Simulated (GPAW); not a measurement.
# Transmission: CO in line between two B chains

The transmission of CO in line between two B chains, at zero bias (PBE in GPAW). The grey steps count the channels that the perfect lead has open at each energy, the most that could pass. The atoms stand where they were built, without relaxation. Both spins are treated alike.

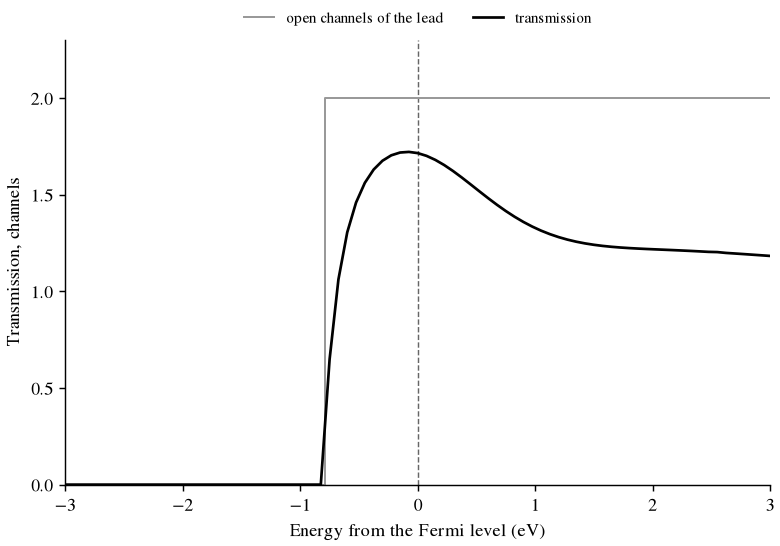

At the Fermi level the lead offers two channels for each spin, of which 1.71 get through. That makes a conductance of 1.71 G₀ (G₀ = 2e²/h). The leads are straight, evenly spaced chains, which a free chain of such atoms needn't be.

Values given without a source come from calculations.

Cost of the run (GPAW, transmission, PBE, LCAO, B12CO, 14 atoms, k-mesh 1×1×4, basis szp(dzp), transverse mesh 1×1): 43 s of wall time on 1 thread of Arm Neoverse V2, shared host.
